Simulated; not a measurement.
CH5BClN: several calculations on one system

## 1. Relaxation

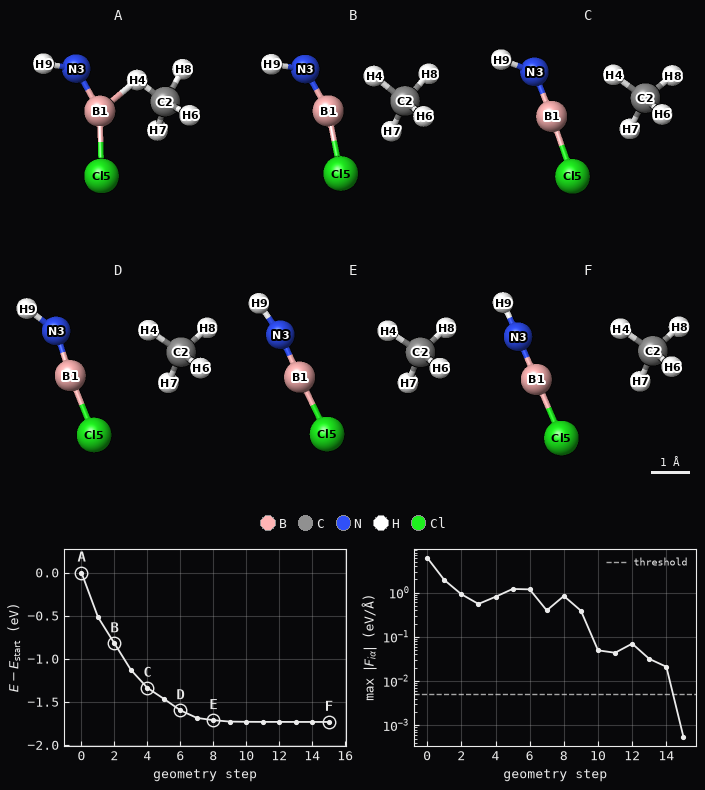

Frames of a relaxation of CH₅BClN (started from a transition state, displaced along its imaginary mode), marked on the history of the run. A ball-and-stick model, seen at a tilt.

The calculation used RKS PBE0-D4/def2-TZVP.

The input:
```yaml
crystal:
  periodic: [false, false, false]
  atoms:
    - {symbol: B, position_ang: [-0.618669, -0.613234, -0.304696]}
    - {symbol: C, position_ang: [0.611350, 0.929707, 0.167373]}
    - {symbol: N, position_ang: [-0.302208, -1.638167, 0.415183]}
    - {symbol: H, position_ang: [0.507144, 0.000332, 0.456536]}
    - {symbol: Cl, position_ang: [-1.659985, 0.089931, -1.551293]}
    - {symbol: H, position_ang: [0.977281, 1.086813, -0.848349]}
    - {symbol: H, position_ang: [-0.188707, 1.622360, 0.434758]}
    - {symbol: H, position_ang: [1.428961, 1.033220, 0.868532]}
    - {symbol: H, position_ang: [-0.755269, -2.511062, 0.362056]}
basis:
  gaussian: {orbitals: def2-TZVP}
hamiltonian: {xc: pbe0, dispersion: d4}
relax: {f_tol: 0.005, max_steps: 200}
```

Launched with:
```bash
dft run in.yaml --threads 4 --pin off --events-out ev --progress --plain --max-ram 9574MiB
```

What happens along the run?

Answer. After 15 geometry steps the energy has fallen by 1.732 eV. The largest force component goes from 6.2 to 0.00055 eV/Å. The atom that moves furthest after the best rigid fit is B1 (1.12 Å). By element the largest moves are B 1.12 Å, N 0.96 Å, H 0.80 Å, C 0.57 Å, Cl 0.38 Å. Near-neighbour distances that change, for instance: B1–C2 2.029 → 3.702 Å, B1–H4 1.491 → 3.043 Å, C2–H4 0.979 → 1.090 Å, B1–Cl5 1.770 → 1.691 Å. Among the angles between lasting bonds that change: B1–N3–H9 124.1° → 179.4°, N3–B1–Cl5 148.4° → 180.0°, H4–C2–H8 88.8° → 109.6°. From step 0 to 2: H8 moves most (0.35 Å), energy −0.821 eV. From step 2 to 4: B1 moves most (0.39 Å), energy −0.516 eV. From step 4 to 6: B1 moves most (0.38 Å), energy −0.260 eV. From step 6 to 8: N3 moves most (0.36 Å), energy −0.114 eV. From step 8 to 15: H9 moves most (0.28 Å), energy −0.020 eV.

| step | E − E(0), eV | largest force component, eV/Å |
| --- | --- | --- |
| 0 | 0.0000 | 6.1717 |
| 1 | -0.5149 | 1.9356 |
| 2 | -0.8209 | 0.9207 |
| 3 | -1.1283 | 0.5550 |
| 4 | -1.3370 | 0.8057 |
| 5 | -1.4641 | 1.2110 |
| 6 | -1.5973 | 1.1851 |
| 7 | -1.6852 | 0.3957 |
| 8 | -1.7117 | 0.8401 |
| 9 | -1.7280 | 0.3895 |
| 10 | -1.7305 | 0.0495 |
| 11 | -1.7314 | 0.0436 |
| 12 | -1.7315 | 0.0701 |
| 13 | -1.7320 | 0.0317 |
| 14 | -1.7320 | 0.0210 |
| 15 | -1.7320 | 0.0005 |

## 2. Relaxation

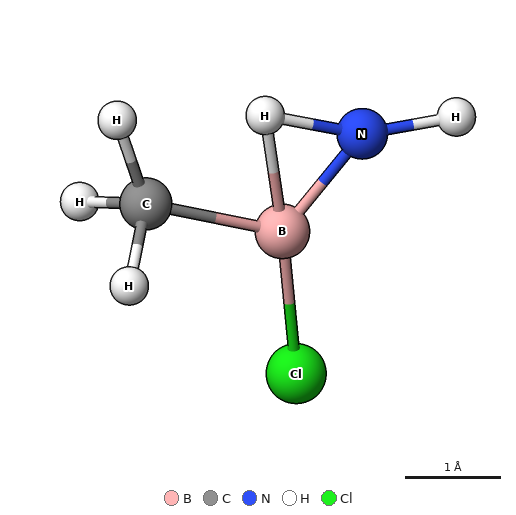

CH$_{5}$BClN (started from a transition state, displaced along its imaginary mode), before the relaxation. Style: ball-and-stick. Shown from a free direction.

All numbers below come from RKS PBE0-D4/def2-TZVP.

Input file:
```yaml
crystal:
  periodic: [false, false, false]
  atoms:
    - {symbol: B, position_ang: [-0.523061, -0.311935, -0.344950]}
    - {symbol: C, position_ang: [0.477772, 0.885435, 0.063914]}
    - {symbol: N, position_ang: [-0.207979, -1.411120, 0.401260]}
    - {symbol: H, position_ang: [0.493222, -0.557517, 0.677014]}
    - {symbol: Cl, position_ang: [-1.728277, 0.056885, -1.596600]}
    - {symbol: H, position_ang: [0.982086, 1.152467, -0.867552]}
    - {symbol: H, position_ang: [-0.182982, 1.682577, 0.409254]}
    - {symbol: H, position_ang: [1.303671, 0.864435, 0.827031]}
    - {symbol: H, position_ang: [-0.614553, -2.361329, 0.430728]}
basis:
  gaussian: {orbitals: def2-TZVP}
hamiltonian: {xc: pbe0, dispersion: d4}
relax: {f_tol: 0.005, max_steps: 200}
```

Run as
```bash
dft run in.yaml --threads 4 --pin off --events-out ev --progress --plain --max-ram 9574MiB
```

### What does the optimiser find from here?

Over 9 geometry steps the energy falls by 2.620 eV. Largest force component: 3.6 eV/Å at the start, 0.0024 eV/Å at the end. The largest move after the best rigid fit is that of H4, 1.03 Å. By element the largest moves are H 1.03 Å, C 0.24 Å, Cl 0.23 Å, B 0.20 Å, N 0.03 Å. Near-neighbour distances that change, for instance: C2–H4 1.568 → 2.835 Å, B1–H4 1.462 → 2.105 Å, N3–H4 1.139 → 1.005 Å, B1–C2 1.613 → 1.563 Å. Among the angles between lasting bonds that change: B1–N3–H4 70.8° → 122.3°, H4–N3–H9 157.6° → 114.7°, N3–B1–Cl5 135.1° → 117.0°.

The structure at the end:

```xyz
9

B    -0.3842   -0.1866   -0.2723
C     0.4703    1.1001   -0.0318
N    -0.1909   -1.3839    0.4049
H     0.5232   -1.4974    1.1029
Cl   -1.6954   -0.1439   -1.4846
H     0.9520    1.4169   -0.9613
H    -0.1709    1.9308    0.2766
H     1.2454    0.9670    0.7266
H    -0.7496   -2.2032    0.2391
```

The end point in the same view:

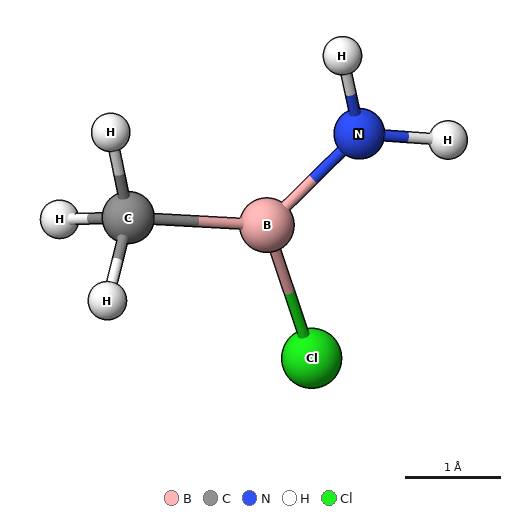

## 3. Reaction

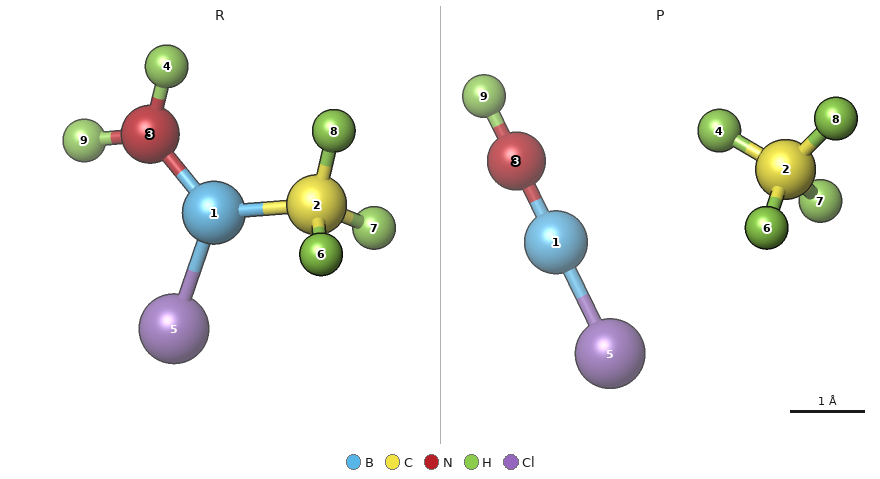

Reactant (R) and product (P) of one elementary step of CH5BClN. A ball-and-stick model, seen at a tilt.

Stationary points at PBE0-D4/def2-TZVP, single-point energies with wB97M-V, PBE0-D4, PBE-D4 (def2-TZVPP where no basis is named). The energies are electronic, without zero-point or thermal terms, and both ends are the minima reached downhill from the saddle, with any fragments still in contact.

R:
```xyz
9

B    -0.3842   -0.1867   -0.2723
C     0.4701    1.1001   -0.0321
N    -0.1907   -1.3838    0.4052
H     0.5235   -1.4970    1.1033
Cl   -1.6954   -0.1445   -1.4845
H     0.9518    1.4168   -0.9617
H    -0.1712    1.9309    0.2762
H     1.2453    0.9673    0.7264
H    -0.7493   -2.2032    0.2396
```

P:
```xyz
9

B    -1.3907   -1.3073   -0.7183
C     0.9992    1.3044    0.3629
N    -0.9894   -2.2067    0.0250
H     0.8321    0.2643    0.6419
Cl   -1.9405   -0.0747   -1.7368
H     1.2409    1.3618   -0.6982
H     0.0972    1.8831    0.5605
H     1.8257    1.7105    0.9457
H    -0.6746   -2.9355    0.6174
```

### Predict the saddle point between them and the barrier.

Counted by bonded pieces, R holds CH₅BClN and P holds BHNCl + CH₄. From R over the saddle to P, a bond forms: C2–H4 (2.83 → 1.27 → 1.09 Å). Bonds break: B1–C2 (1.56 → 1.82 → 3.70 Å), N3–H4 (1.01 → 1.47 → 3.13 Å). The saddle has one imaginary mode, 1086i cm⁻¹. With wB97M-V the barrier is 352.8 kJ/mol from R and 174.3 kJ/mol from P, and P lies 178.5 kJ/mol above R.

```csv
level,barrier from R (kJ/mol),barrier from P (kJ/mol),P less R (kJ/mol)
wB97M-V,352.8,174.3,178.5
PBE0-D4,343.4,154.9,188.5
PBE-D4,318.5,145.0,173.5
```

Saddle geometry:

```xyz
9

B    -0.5709   -0.4626   -0.3248
C     0.5446    0.9076    0.1156
N    -0.2551   -1.5246    0.4082
H     0.5002   -0.2786    0.5668
Cl   -1.6941    0.0734   -1.5739
H     0.9797    1.1196   -0.8579
H    -0.1858    1.6525    0.4220
H     1.3663    0.9488    0.8478
H    -0.6849   -2.4362    0.3964
```

The saddle point in the same view, with dashed sticks for the bonds that form or break:

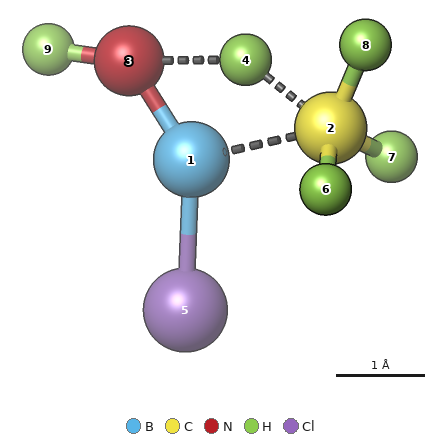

Wall times with 9 atoms in the input: PBE-D4/def2-TZVPP (3 runs), 1.1 to 1.4 s each; PBE0-D4/def2-TZVPP (3 runs), 1.4 to 1.8 s each; wB97M-V/def2-TZVPP (3 runs), 4.2 to 4.8 s each; PBE0-D4/def2-TZVP (2 runs), 20 to 28 s each; PBE0-D4/def2-TZVP vibrational analysis (3 runs), 57 to 64 s each. They ran on 4 threads of Arm Neoverse V1. This isn't a like-for-like benchmark. The hosts were shared with other jobs. The program was a development build.
